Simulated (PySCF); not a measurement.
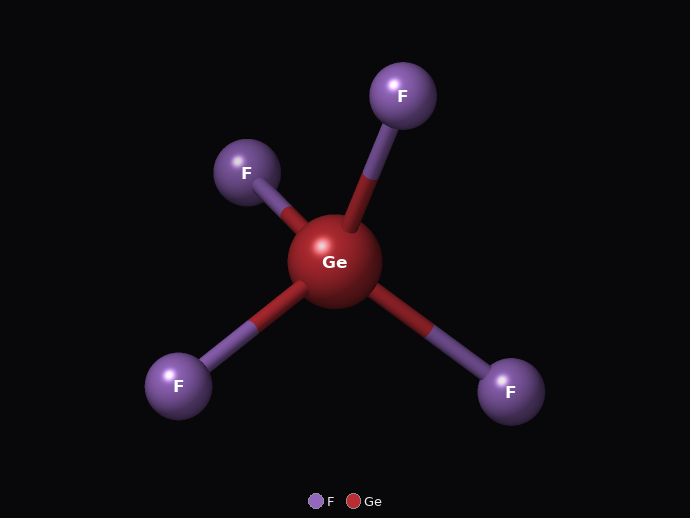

The computed structure is the end point of a GFN2-xTB optimisation. No frequency run is at hand to confirm it as a minimum. Method: CAM-B3LYP/def2-SVPD, gas phase (PySCF 2.14.0). Excitations: vertical, linear response.

Predict the main results.

The species is GeF₄ (`[F][Ge]([F])([F])[F]`).
- HOMO energy (Kohn–Sham orbital): −14.52 eV
- LUMO energy (Kohn–Sham orbital): −0.93 eV
- HOMO–LUMO gap: 13.59 eV
- mean static polarisability: 26.1 bohr³
- lowest vertical singlet excitation: 9.38 eV
- its oscillator strength: 0.000
- brightest of the 8 lowest singlets: 10.14 eV
- its oscillator strength: 0.17

The geometry is semi-empirical. Around Ge such bond lengths and angles can be off by a tenth of an ångström or more and by several degrees, and values that hang on the shape move with them.

Run time: the TDDFT CAM-B3LYP/def2-SVPD run behind this (5 atoms in its input) took 10 s of wall time on one thread (processor not recorded).
